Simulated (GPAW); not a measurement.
## Ballistic transport through BN in line between two Fe chains, from relaxation to T(E)

Aim: the conductance of BN in line between two Fe chains after relaxation, and whether geometry, basis or functional moves it most.

Method: GPAW LCAO, PAW setups; relaxation of the junction within the symmetry of its start, lead ends held, in the first sound run; inputs show where later runs differ, in GPAW 26.7.0.

### 1. The starting structure

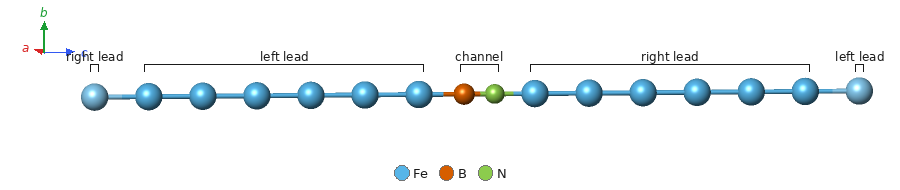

The cell as given, from the side, with the c axis across the page (iron blue, boron orange, nitrogen green). Some periodic images of atoms are drawn too.

The cell holds 14 atoms: 12 Fe, 1 B and 1 N. Its edges and angles: a = 9.000 Å, b = 9.000 Å, c = 29.707 Å, α = 90.0°, β = 90.0°, γ = 90.0°. Regions: left lead, 6 atoms (6 Fe); channel, 2 atoms (1 B and 1 N); right lead, 6 atoms (6 Fe). Vacuum lies along a and b. The structure is stacked along c, and the current runs across the ab planes.

### 2. Relaxing the atoms

Transmission follows bond lengths closely, so the atoms between the held lead ends are relaxed first, within whatever symmetry the start has.

Contents of run.py:

```python
import json
from ase import Atoms
from ase.constraints import FixAtoms
from ase.optimize import BFGS
from gpaw import GPAW, FermiDirac

device = Atoms(
    ['Fe', 'Fe', 'Fe', 'Fe', 'Fe', 'Fe', 'B', 'N', 'Fe', 'Fe', 'Fe', 'Fe', 'Fe', 'Fe'],
    positions=[
        [4.50000, 4.50000, 1.13000],
        [4.50000, 4.50000, 3.39000],
        [4.50000, 4.50000, 5.65000],
        [4.50000, 4.50000, 7.91000],
        [4.50000, 4.50000, 10.17000],
        [4.50000, 4.50000, 12.43000],
        [4.50000, 4.50000, 14.31610],
        [4.50000, 4.50000, 15.59610],
        [4.50000, 4.50000, 17.27720],
        [4.50000, 4.50000, 19.53720],
        [4.50000, 4.50000, 21.79720],
        [4.50000, 4.50000, 24.05720],
        [4.50000, 4.50000, 26.31720],
        [4.50000, 4.50000, 28.57720]],
    cell=[[9.0, 0.0, 0.0], [0.0, 9.0, 0.0], [0.0, 0.0, 29.7072]],
    pbc=True,
    magmoms=[3.0, 3.0, 3.0, 3.0, 3.0, 3.0, 0.0, 0.0, 3.0, 3.0, 3.0, 3.0, 3.0, 3.0])

device.set_constraint(FixAtoms([0, 1, 2, 3, 4, 9, 10, 11, 12, 13]))
device.calc = GPAW(mode='lcao', basis='dzp', xc='PBE', h=0.18,
                   kpts={'size': (1, 1, 3), 'gamma': True},
                   symmetry={'tolerance': 1e-3, 'extra_ids': [1, 1, 1, 1, 1, 0, 0, 0, 0, 1, 1, 1, 1, 1]},
                   occupations=FermiDirac(0.1), maxiter=250,
                   mixer=dict(beta=0.05, nmaxold=8, weight=100.0),
                   convergence=dict(density=0.0001), txt='relax.txt')
path = []
opt = BFGS(device, maxstep=0.15)
opt.attach(lambda: path.append((device.get_potential_energy(), device.positions.tolist(), device.get_forces().tolist())))
relaxed = bool(opt.run(fmax=0.05, steps=50))
json.dump(dict(relaxed=relaxed, path=path, positions=device.positions.tolist(), moments=device.get_magnetic_moments().tolist(),
               forces=device.get_forces(apply_constraint=False).tolist()), open('result.json', 'w'))
```

The run is started by

```console
OMP_NUM_THREADS=1 OPENBLAS_NUM_THREADS=1 python run.py
```

The log of the run:

```text
Step          Energy          fmax
BFGS:    0      -71.883593        2.971516
BFGS:    1      -72.001489        1.156126
BFGS:    2      -72.050016        1.374838
BFGS:    3      -72.072572        0.537927
BFGS:    4      -72.079016        0.223444
BFGS:    5      -72.080761        0.170446
BFGS:    6      -72.081348        0.113384
BFGS:    7      -72.082225        0.229996
BFGS:    8      -72.083136        0.232500
BFGS:    9      -72.083657        0.117240
BFGS:   10      -72.083792        0.038182
```

Run time: 21 min. Hardware: 1 thread of Arm Neoverse V2, shared host; peak memory 1.6 GiB.

Step by step:

```tsv
step	energy less that of the first step (eV)	largest force (eV/Å)
1	0.0000	2.9715
2	-0.1194	1.1561
3	-0.1717	1.3748
4	-0.1953	0.5379
5	-0.2022	0.2234
6	-0.2040	0.1704
7	-0.2045	0.1134
8	-0.2052	0.2300
9	-0.2059	0.2325
10	-0.2063	0.1172
11	-0.2064	0.0382
```

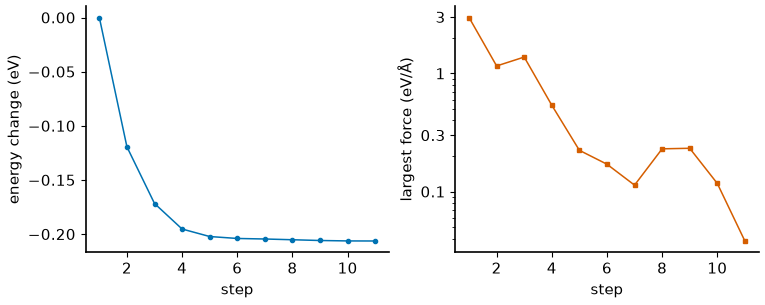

Energy and largest force along the relaxation.

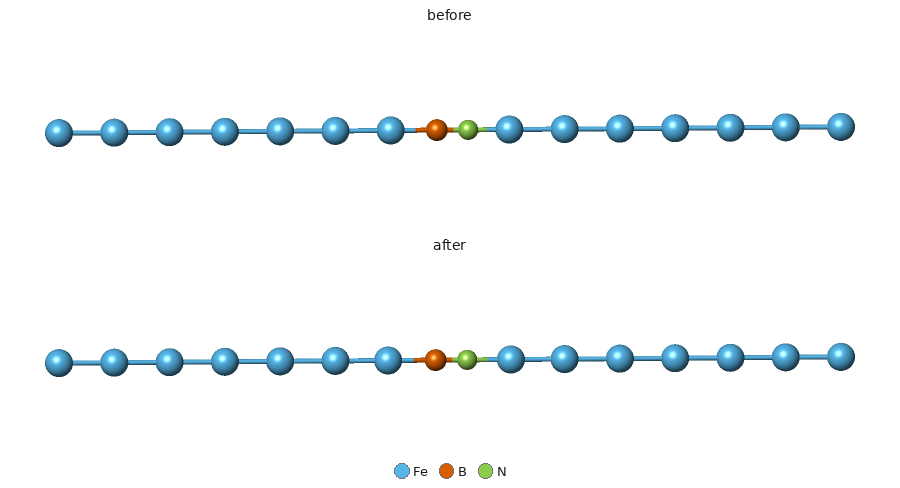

The structure before and after the relaxation, drawn at the same scale.

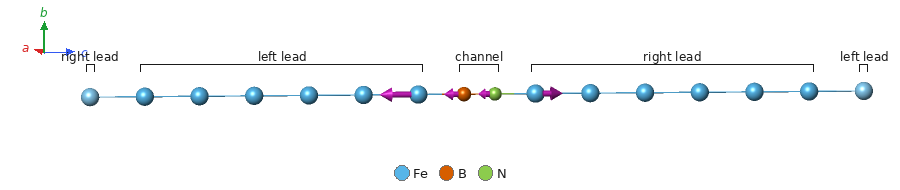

Displacements in the relaxation, exaggerated; the longest in the cell stands for 0.11 Å. Some periodic images of atoms are drawn too.

The atoms that moved most (Å):

```tsv
atom	dx	dy	dz	length
Fe6	0.000	0.000	-0.107	0.107
Fe9	0.000	0.000	0.068	0.068
B7	0.000	0.000	-0.048	0.048
N8	0.000	0.000	-0.039	0.039
```

This step gave:

| Property | Result |
| --- | --- |
| sum of the site moments | 37.37 μB |

Site moment by atom:

```tsv
atom	site moment (μB)
Fe1	3.12
Fe2	3.11
Fe3	3.11
Fe4	3.12
Fe5	3.10
Fe6	3.04
B7	0.01
N8	0.05
Fe9	3.16
Fe10	3.08
Fe11	3.15
Fe12	3.10
Fe13	3.11
Fe14	3.11
```

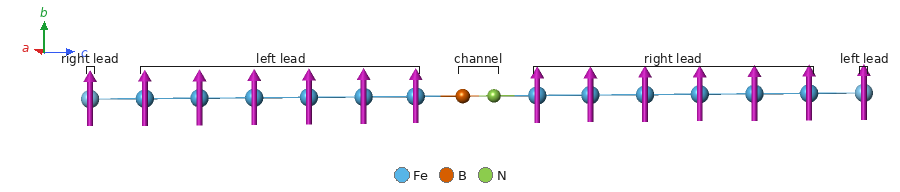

Site moment as arrows, the longest 3.16 μB. Up and down stand for the sign. Arrows give size and sign along the axis of quantisation, drawn up and down the page. Some periodic images of atoms are drawn too.

The relaxation lowered the energy of the cell by 0.206 eV (energies extrapolated to zero smearing; the optimiser's log prints free energies). The largest force left on a free atom is 0.038 eV/Å.

### 3. Double-zeta polarised basis

Localised orbitals split the wire into layers that couple to their neighbours alone, which is what the Green's function method needs; double zeta with polarisation is the usual level for numbers.

This step: GPAW LCAO, PAW setups; Landauer transmission from Green's functions with principal layers (ASE), zero bias (GPAW 26.7.0).

Contents of run.py:

```python
import json
import numpy as np
from ase import Atoms
from ase.transport.calculators import TransportCalculator
from gpaw import GPAW, FermiDirac
from gpaw.lcao.tools import get_lcao_hamiltonian
from scipy.linalg import eigh

# The junction with lead layers at both ends, along the third cell vector
device = Atoms(
    ['Fe', 'Fe', 'Fe', 'Fe', 'Fe', 'Fe', 'B', 'N', 'Fe', 'Fe', 'Fe', 'Fe', 'Fe', 'Fe'],
    positions=[
        [4.50000, 4.50000, 1.13000],
        [4.50000, 4.50000, 3.39000],
        [4.50000, 4.50000, 5.65000],
        [4.50000, 4.50000, 7.91000],
        [4.50000, 4.50000, 10.17000],
        [4.50000, 4.50000, 12.32292],
        [4.50000, 4.50000, 14.26768],
        [4.50000, 4.50000, 15.55719],
        [4.50000, 4.50000, 17.34473],
        [4.50000, 4.50000, 19.53720],
        [4.50000, 4.50000, 21.79720],
        [4.50000, 4.50000, 24.05720],
        [4.50000, 4.50000, 26.31720],
        [4.50000, 4.50000, 28.57720]],
    cell=[[9.0, 0.0, 0.0], [0.0, 9.0, 0.0], [0.0, 0.0, 29.7072]],
    pbc=True,
    magmoms=[3.0, 3.0, 3.0, 3.0, 3.0, 3.0, 0.0, 0.0, 3.0, 3.0, 3.0, 3.0, 3.0, 3.0])

# One principal layer of the lead: the first 3 atoms of the device
lead = Atoms(
    ['Fe', 'Fe', 'Fe'],
    positions=[
        [4.50000, 4.50000, 1.13000],
        [4.50000, 4.50000, 3.39000],
        [4.50000, 4.50000, 5.65000]],
    cell=[[9.0, 0.0, 0.0], [0.0, 9.0, 0.0], [0.0, 0.0, 6.78]],
    pbc=True,
    magmoms=[3.0, 3.0, 3.0])

settings = dict(mode='lcao', basis='dzp', xc='PBE', h=0.18,
                occupations=FermiDirac(0.1), maxiter=250,
                mixer=dict(beta=0.05, nmaxold=8, weight=100.0),
                convergence=dict(density=0.0001))
energies = np.arange(-2, 2 + 1e-9, 0.025)
eta = 0.0001
n1, n2 = 1, 1
# k and -k transmit alike, so half of the mesh across the current serves
mesh = [(i, j) for i in range(n1) for j in range(n2) if (i, j) <= (-i % n1, -j % n2)]
weights = np.array([1 if (i, j) == (-i % n1, -j % n2) else 2 for i, j in mesh]) / (n1 * n2)


def ground_state(atoms, size, txt):
    atoms.calc = GPAW(kpts={'size': size, 'gamma': True}, symmetry={'tolerance': 1e-3}, txt=txt, **settings)
    atoms.get_potential_energy()
    return atoms.calc.get_fermi_level()


def blocks(atoms, fermi, points, nz, cells):
    """H - E_F S and S between cell 0 and the cells above it, at each point across the current."""
    kz = np.arange(nz) / nz
    calc = atoms.calc.fixed_density(kpts=[(*k, z) for k in points for z in kz], symmetry='off', txt=None)
    H, S = get_lcao_hamiltonian(calc)
    H = (H - fermi * S).reshape(len(H), len(points), nz, *S.shape[1:])
    S = S.reshape(H.shape[1:])
    phases = [np.exp(-2j * np.pi * kz * R) / nz for R in cells]
    return [(np.einsum('skzij,z->ksij', H, p), np.einsum('kzij,z->kij', S, p)) for p in phases]


def pair(a, b):
    return np.block([[a, b], [b.T.conj(), a]])


def count_channels(h, s, cells, nk=240):
    """Half the number of times that the lead's bands cross each energy, unfolded to its shortest repeat."""
    b = len(h) // cells
    bands = []
    for k in (np.arange(nk + 1) + 0.5) / nk:
        hk, sk = h[:b, :b].copy(), s[:b, :b].copy()
        for R in range(1, cells):
            phase, block = np.exp(2j * np.pi * k * R), slice(R * b, (R + 1) * b)
            hk += h[:b, block] * phase + (h[:b, block] * phase).T.conj()
            sk += s[:b, block] * phase + (s[:b, block] * phase).T.conj()
        w, u = eigh(sk)
        x = u[:, w > 1e-5] / w[w > 1e-5]**0.5  # drop near-dependent combinations
        bands.append(np.r_[eigh(x.T.conj() @ hk @ x, eigvals_only=True), [1e9] * (w <= 1e-5).sum()])
    below = np.array(bands)[:, :, None] < energies
    return (below[1:] != below[:-1]).sum((0, 1)) / 2


fermi_lead = ground_state(lead, (1, 1, 17), 'lead.txt')
fermi_device = ground_state(device, (1, 1, 3), 'device.txt')
T, channels, eigen, tail, misfit, shifts = [], [], [], 0.0, 0.0, []
for first in range(0, len(mesh), 283):
    points = [(i / n1, j / n2) for i, j in mesh[first:first + 283]]
    (H0k, S0k), (H1k, S1k), (H2k, _) = blocks(lead, fermi_lead, points, 5, range(3))
    [(Hk, Sk)] = blocks(device, fermi_device, points, 2, [0])
    tail = max(tail, abs(H2k).max())
    for H0, S0, H1, S1, H, S in zip(H0k, S0k, H1k, S1k, Hk, Sk):
        n = len(S0)
        # Shift the lead onto the potential of the device's first layer
        shift = ((H[:, 0, 0] - H0[:, 0, 0]) / S0[0, 0]).real.mean()
        shifts.append(shift)
        misfit = max(misfit, abs(H[:, :n, :n] - H0 - shift * S0).max())
        Tk, Ck, Ek = [], [], []
        for s in range(len(H)):
            t = s % len(H0)  # a lead without moments serves both spins
            h1, s1 = pair(H0[t] + shift * S0, H1[t] + shift * S1), pair(S0, S1)
            leads = dict(h1=h1, s1=s1, energies=energies, eta=eta, eta1=eta, eta2=eta)
            calc = TransportCalculator(h=H[s], s=S, eigenchannels=3, **leads)
            Tk.append(calc.get_transmission())
            Ek.append(np.sort(calc.eigenchannels_ne, axis=0)[::-1])
            Ck.append(count_channels(h1, s1, 6))
        T.append(Tk)
        channels.append(Ck)
        eigen.append(Ek)
T, channels = np.array(T), np.array(channels)
mean, open_channels = np.einsum('kse,k->se', T, weights), np.einsum('kse,k->se', channels, weights)

print(f'basis functions: device {len(S)}, principal layer {n}')
print(f'Fermi level: lead {fermi_lead:.4f} eV, device {fermi_device:.4f} eV; lead shifted by {np.mean(shifts):.4f} eV')
print(f'largest coupling past the next layer {tail:.2e} eV, largest misfit of the first layer {misfit:.3f} eV')
print('  E-E_F (eV)   ' + 'T up        T down      channels up  channels down')
for e, t, c in zip(energies, mean.T, open_channels.T):
    print(f'{e:10.3f}  ', *[f'{x:11.4e}' for x in t], *[f'{x:9.4f}' for x in c])

kT = 8.617333e-5 * 300
fine = np.linspace(energies[0], energies[-1], 4001)
both = np.exp(np.interp(fine, energies, np.log(np.maximum(mean.sum(0) * 2 / len(mean), 1e-30))))
fermi = lambda mu: 1 / (1 + np.exp(np.clip((fine - mu) / kT, -200, 200)))
slope = fermi(0) * (1 - fermi(0)) / kT
G = np.trapezoid(both * slope, fine) / 2
seebeck = -np.trapezoid(both * slope * fine, fine) / (2 * G * 300) * 1e6
print(f'conductance at 300 K: {G:.5g} G0 a cell; thermopower {seebeck:.4g} uV/K')
bias = [0.1, 0.2, 0.5, 1.0, 1.5, 2.0]
current = [38.74 * np.trapezoid(both * (fermi(V / 2) - fermi(-V / 2)), fine) for V in bias]
for V, I in zip(bias, current):
    print(f'current from the zero-bias T(E) at {V} V: {I:.5g} uA')
zero = abs(energies).argmin()
json.dump(dict(energies=energies.tolist(), T=mean.tolist(), channels=open_channels.tolist(), G=G, seebeck=seebeck,
               bias=bias, current=current, tail=tail, misfit=misfit, shift=np.mean(shifts), n_device=len(S), n_lead=n,
               fermi=[fermi_lead, fermi_device], energy=device.get_potential_energy(),
               moments=device.get_magnetic_moments().tolist(), mesh=mesh, weights=weights.tolist(),
               T_k=T[:, :, zero].tolist(), eigen=np.array(eigen[0]).tolist()), open('result.json', 'w'))
```

The log of the run:

```text
basis functions: device 206, principal layer 45
Fermi level: lead -1.7343 eV, device -2.0875 eV; lead shifted by 0.0302 eV
largest coupling past the next layer 5.77e-05 eV, largest misfit of the first layer 0.138 eV
  E-E_F (eV)   T up        T down      [channel counts left out]
    -2.000    1.7192e+00  8.5263e-02
    -1.975    1.7089e+00  8.4140e-02
    -1.950    1.7010e+00  8.3027e-02
    -1.925    1.6964e+00  8.1924e-02
    -1.900    1.6952e+00  8.0829e-02
    -1.875    1.6977e+00  7.9743e-02
    -1.850    1.7036e+00  7.8664e-02
    -1.825    1.7125e+00  7.7591e-02
    -1.800    1.7238e+00  7.6524e-02
    -1.775    1.7366e+00  7.5463e-02
    -1.750    1.7504e+00  7.4406e-02
    -1.725    1.7636e+00  7.3352e-02
    -1.700    1.7756e+00  7.2301e-02
    -1.675    1.7857e+00  7.1252e-02
    -1.650    1.7933e+00  7.0203e-02
    -1.625    1.7980e+00  6.9154e-02
[...]
1.825    6.7729e-02  1.4873e+00
     1.850    6.7688e-02  1.3528e+00
     1.875    6.7647e-02  1.0996e+00
     1.900    6.7605e-02  6.9514e-01
     1.925    6.7561e-02  2.2025e-01
     1.950    6.7517e-02  6.3255e-02
     1.975    6.7471e-02  6.3328e-02
     2.000    6.7423e-02  6.3383e-02
conductance at 300 K: 0.49654 G0 a cell; thermopower 1.291 uV/K
current from the zero-bias T(E) at 0.1 V: 3.8506 uA
current from the zero-bias T(E) at 0.2 V: 7.7219 uA
current from the zero-bias T(E) at 0.5 V: 19.63 uA
current from the zero-bias T(E) at 1.0 V: 40.691 uA
current from the zero-bias T(E) at 1.5 V: 61.889 uA
current from the zero-bias T(E) at 2.0 V: 83.481 uA
```

It took 8.6 min on 1 thread; peak memory 1.8 GiB.

Numbers from this step:

```yaml
conductance: 0.4965 G₀
largest_coupling_past_the_next_principal_layer: 5.77e-5 eV
largest_misfit_of_the_first_principal_layer: 0.1383 eV
shift_that_aligns_the_lead: 0.03020 eV
basis_functions_of_the_junction: 206
basis_functions_of_a_principal_layer: 45
transmission_at_the_fermi_level_spin_up: 0.09581
transmission_at_the_fermi_level_spin_down: 0.8947
```

Each spin. Table of transmission, zone mean by energy, zero at the Fermi level:

```tsv
energy (eV)	T, spin up	T, spin down
-2.000	1.72	0.0853
-1.800	1.72	0.0765
-1.600	1.80	0.0681
-1.400	1.74	0.0595
-1.200	1.44	0.759
-1.000	0.218	0.768
-0.800	0.165	0.768
-0.600	0.138	0.936
-0.400	0.120	1.03
-0.200	0.107	0.961
0.000	0.0958	0.895
0.200	0.0875	0.908
0.400	0.0811	0.966
0.600	0.0765	1.05
0.800	0.0731	1.16
1.000	0.0709	1.29
1.200	0.0695	1.42
1.400	0.0686	1.51
1.600	0.0681	1.57
1.725	0.0679	1.60
1.800	0.0678	1.55
2.000	0.0674	0.0634
```

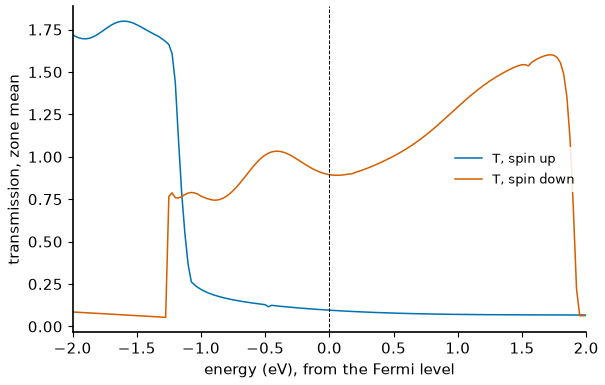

Transmission, zone mean against energy.

Not self-consistent under bias; the bias window is split evenly. Current through one cell, from the zero-bias transmission against bias:

```tsv
bias (V)	current through one cell, from the zero-bias transmission (μA)
0.100	3.85
0.200	7.72
0.500	19.6
1.000	40.7
1.500	61.9
2.000	83.5
```

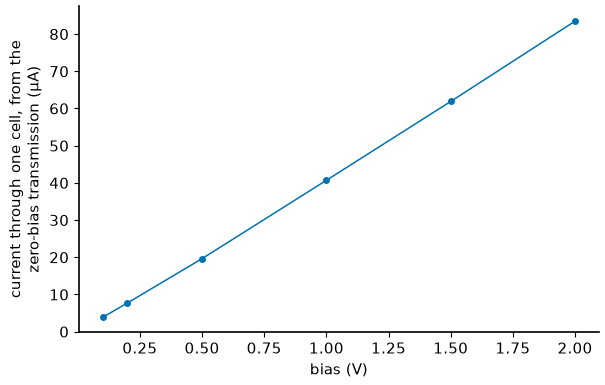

Current through one cell, from the zero-bias transmission, plotted against bias.

The transmission of the three most open eigenchannels by energy, zero at the Fermi level:

```tsv
energy (eV)	channel 1 up	channel 2 up	channel 3 up	channel 1 down	channel 2 down	channel 3 down
-2.000	0.715	0.715	0.289	0.0853	0	0
-1.500	0.796	0.796	0.187	0.0639	0	0
-1.000	0.218	1.7e-9	1.7e-9	0.367	0.367	0.0341
-0.500	0.128	0	0	0.468	0.468	0.0735
0.000	0.0958	0	0	0.411	0.411	0.0725
0.500	0.0786	0	0	0.464	0.464	0.0750
1.000	0.0709	0	0	0.610	0.610	0.0744
1.500	0.0683	0	0	0.739	0.739	0.0646
2.000	0.0674	0	0	0.0634	3.8e-10	3.8e-10
```

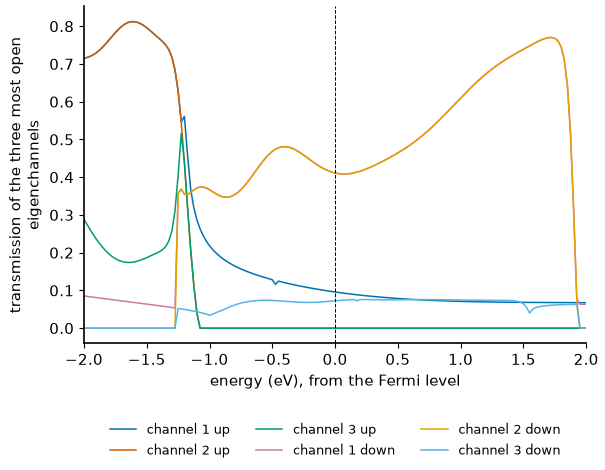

Transmission of the three most open eigenchannels, plotted against energy.

Couplings past the next layer reach 5.8e-5 eV, small enough to drop; the matrix elements of the cell's first layer differ from the bulk lead's by up to 0.14 eV. That layer keeps its own values in the calculation, and only beyond it is the lead taken as perfect. The Fermi levels of lead and junction count from different zeros of potential, one for each periodic cell; with both set to zero, the small remaining shift is what aligns them. By hand: G = 0.4965 × 77.48 μS = 38.5 μS, a resistance of 26.0 kΩ; at 0.1 V a linear junction would pass 3.85 μA, and the integral over the bias window gives 3.85 μA.

(Continued in part 2 of 3.)

[Logs are printed without paths, hosts, clocks, repeated set-up lines and the standing remarks that a program may print on its own settings, such as how far it seeks lower states.]

[Hosts, paths, dates, database ids (printed as entryN), source tags and the programs' standing remarks are cut or masked in the printed files.]
